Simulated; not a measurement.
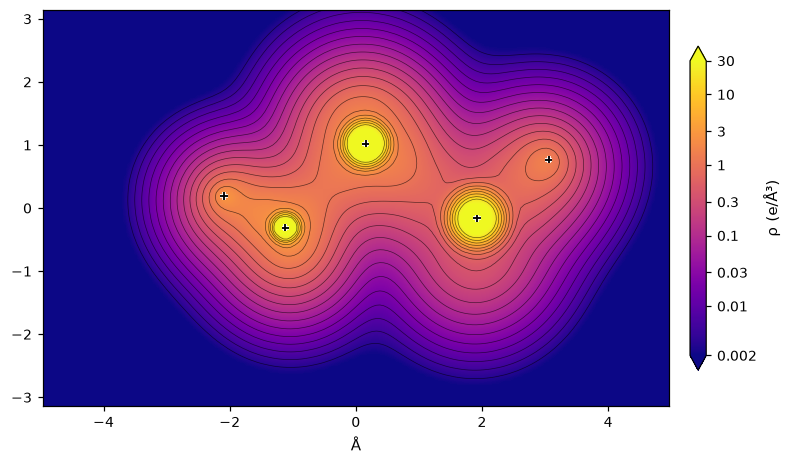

The electron density on a plane through atoms (crosses mark nuclei in the plane).

These are results of an electronic-structure code, isolated molecule in a Gaussian basis; Kohn-Sham density functional theory, functional PBE0, not measurements.

Candidates:
A. CH$_{3}$F$_{3}$Sn (SMILES [CH3][Sn]([F])([F])[F])
B. C$_{3}$H$_{10}$Ge (SMILES [CH3][GeH]([CH3])[CH3])
C. CH$_{5}$FSSi (SMILES CS[SiH2]F)

Q: Which system is this?

A: Candidate C: CH$_{5}$FSSi on the plane of atoms C1, S3 and Si4, which holds C, S, Si and H. C–S (1.84 Å): the density is about 1.2 e/Å³ at the midpoint. Si–S (2.13 Å): ρ is about 0.87 e/Å³ halfway.

Run times: 3 timed runs behind this (inputs of 8 to 14 atoms) took 3.6 to 5.7 s of wall time each, on 2 threads of various AMD EPYC and Intel Xeon processors. The hosts were shared with other jobs. The program was a development build.
